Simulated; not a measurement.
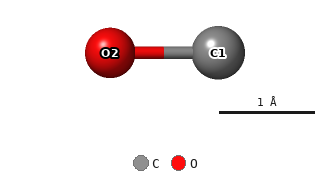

*The input geometry (ball-and-stick view, seen on its broad side; atoms are numbered from 1 in the order of the input).*

CO: geometry relaxation

- system: CO
- method: RHF/def2-SVPD

Figures and captions count atoms from 1; the log counts them from 0 in places.

The input:
```yaml
crystal:
  periodic: [false, false, false]
  atoms:
    - { symbol: C, position_ang: [0.0, 0.0, 0.189082] }
    - { symbol: O, position_ang: [0.0, 0.0, 1.330918] }
basis:
  gaussian: { orbitals: def2-SVPD }
hamiltonian:
  xc: hf
output:
  forces: true
relax:
  f_tol: 0.003
  max_steps: 120
```

Run on 1 thread of Arm Neoverse V2, 112 GiB of memory available, shared host.

Run as:
```bash
dft run input.yaml --threads 1 --pin off --max-ram 2560MiB --backend cpu --events-out ev --progress --plain --runs-dir out
```

What the program printed:
```
The last accepted step is kept in [file] (removed where the run ends without a failure and the disk answers)
Engine: dft, aarch64-unknown-linux-gnu
Functional definition: HF
  exchange = exact_x
  correlation = 0
458 factors; integrals over basis functions are off by at most 3.9e-4 eV
mean field evaluation 1: about -3064.0109 eV, gradient 2.6e1 eV
mean field evaluation 2: about -3064.0113 eV, gradient 2.6e1 eV
mean field evaluation 4: about -3065.3378 eV, gradient 1.7e0 eV
mean field evaluation 8: about -3065.3475 eV, gradient 1.1e-4 eV
mean field -3065.34747193 eV, -112.6494418262 hartree, gradient 2.5e-5 eV, S^2 0.000000; 0 other end points of the search recorded, 0 dependent functions left out
the calculation of the forces begins
reference -3065.34747193 eV, -112.6494418262 hartree; 7, 7 occupied and 36, 36 virtual orbitals, 458 factors
relax step   1: F+E_penalty+E_count = -3065.34747193 eV  Δ(F+E_penalty+E_count) = +0.000e0 eV  max|allowed force component| = 4.601e0 eV/Å  Δτ_max = 0.0000 Å  (27 SCF iters, accepted)
these checks for a lower state are left out or cut short: starts, cluster_reference, orbital_swaps, neighbouring_geometries, increment
458 factors; integrals over basis functions are off by at most 3.0e-4 eV
mean field evaluation 16: about -3065.4268 eV, gradient 7.7e-3 eV
mean field -3065.42684779 eV, -112.6523588353 hartree, gradient 9.7e-6 eV, S^2 0.000000; 0 other end points of the search recorded, 0 dependent functions left out
the calculation of the forces begins
reference -3065.42684779 eV, -112.6523588353 hartree; 7, 7 occupied and 36, 36 virtual orbitals, 458 factors
relax step   2: F+E_penalty+E_count = -3065.42684779 eV  Δ(F+E_penalty+E_count) = -7.938e-2 eV  max|allowed force component| = 7.254e-1 eV/Å  Δτ_max = 0.0193 Å  (27 SCF iters, accepted)
these checks for a lower state are left out or cut short: starts, cluster_reference, orbital_swaps, neighbouring_geometries, increment
458 factors; integrals over basis functions are off by at most 3.1e-4 eV
mean field -3065.42852973 eV, -112.6524206456 hartree, gradient 8.9e-6 eV, S^2 0.000000; 0 other end points of the search recorded, 0 dependent functions left out
the calculation of the forces begins
reference -3065.42852973 eV, -112.6524206456 hartree; 7, 7 occupied and 36, 36 virtual orbitals, 458 factors
relax step   3: F+E_penalty+E_count = -3065.42852973 eV  Δ(F+E_penalty+E_count) = -1.682e-3 eV  max|allowed force component| = 5.326e-2 eV/Å  Δτ_max = 0.0025 Å  (22 SCF iters, accepted)
these checks for a lower state are left out or cut short: starts, cluster_reference, orbital_swaps, neighbouring_geometries, increment
458 factors; integrals over basis functions are off by at most 3.1e-4 eV
mean field -3065.42853906 eV, -112.6524209885 hartree, gradient 9.8e-6 eV, S^2 0.000000; 0 other end points of the search recorded, 0 dependent functions left out
the calculation of the forces begins
reference -3065.42853906 eV, -112.6524209885 hartree; 7, 7 occupied and 36, 36 virtual orbitals, 458 factors
relax step   4: F+E_penalty+E_count = -3065.42853906 eV  Δ(F+E_penalty+E_count) = -9.330e-6 eV  max|allowed force component| = 5.676e-4 eV/Å  Δτ_max = 0.0002 Å  (21 SCF iters, accepted)
458 factors; integrals over basis functions are off by at most 3.1e-4 eV
mean field evaluation 32: about -3065.4281 eV, gradient 7.6e-3 eV
```

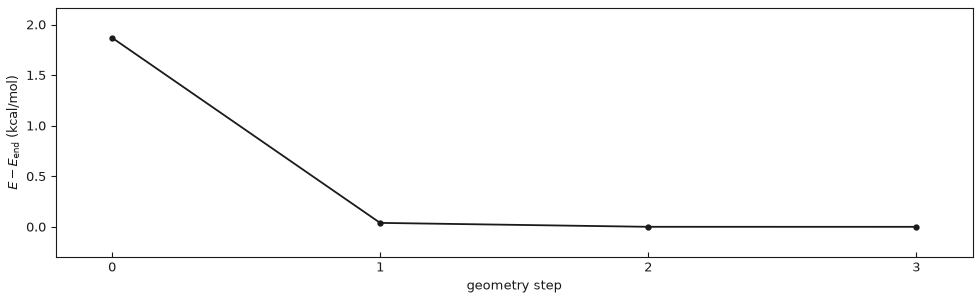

*Progress of the relaxation, step by step (the first geometry is step 0 here and step 1 in the log).*

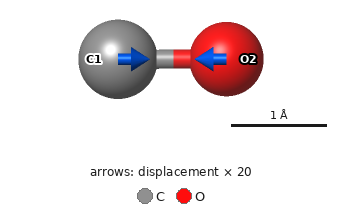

*The starting structure with the displacements as blue arrows, magnified 20 times (ball-and-stick view, seen at an oblique angle). The two geometries are laid on each other by the best rigid fit.*

The largest moves after the best rigid fit, 0.017 Å, are those of C1 and O2. By element the largest moves are C 0.017 Å, O 0.017 Å. Distances before and after: C1–O2 1.142 → 1.108 Å. The energy falls by 1.87 kcal/mol in 3 geometry steps. Largest force component: 4.6 eV/Å at the start, 0.00057 eV/Å at the end. (Atoms are counted from 1 in the order of the input.)

```
mean field -3065.42853906 eV, -112.6524209885 hartree, gradient 9.8e-6 eV, S^2 0.000000; 1 other end points of the search recorded, 0 dependent functions left out
the calculation of the forces begins
reference -3065.42853906 eV, -112.6524209885 hartree; 7, 7 occupied and 36, 36 virtual orbitals, 458 factors
Total energy: -3065.42853906 eV, -112.6524209885 hartree
Atom 0 at    -0.000000    -0.000000     0.206033 Å, force    -0.000000    -0.000000     0.000568 eV/Å
Atom 1 at     0.000000     0.000000     1.313967 Å, force     0.000000     0.000000    -0.000568 eV/Å
Dipole moment:    -0.000000    -0.000000    -0.028666 e Å
```

Trajectory as extended XYZ (Å, eV, eV/Å), 4 frames, from step=1 to step=4:
```
2
Properties=species:S:1:pos:R:3:forces:R:3 step=1 energy=-3065.34747
C     0.0000    0.0000    0.1891    0.0000   0.0000   4.6013
O     0.0000    0.0000    1.3309    0.0000   0.0000  -4.6013
2
Properties=species:S:1:pos:R:3:forces:R:3 step=2 energy=-3065.42685
C     0.0000    0.0000    0.2084    0.0000   0.0000  -0.7254
O     0.0000    0.0000    1.3116    0.0000   0.0000   0.7254
2
Properties=species:S:1:pos:R:3:forces:R:3 step=3 energy=-3065.42853
C     0.0000    0.0000    0.2059    0.0000   0.0000   0.0533
O     0.0000    0.0000    1.3141    0.0000   0.0000  -0.0533
2
Properties=species:S:1:pos:R:3:forces:R:3 step=4 energy=-3065.42854
C     0.0000    0.0000    0.2060    0.0000   0.0000   0.0006
O     0.0000    0.0000    1.3140    0.0000   0.0000  -0.0006
```

Results in brief:

```tsv
quantity	value
outcome	converged
total energy	−3065.4285 eV
mean-field energy	−3065.4285 eV
largest force (length of the vector) at the end	0.001 eV/Å
wall time	1.1 s
peak memory	0.078 GiB
```
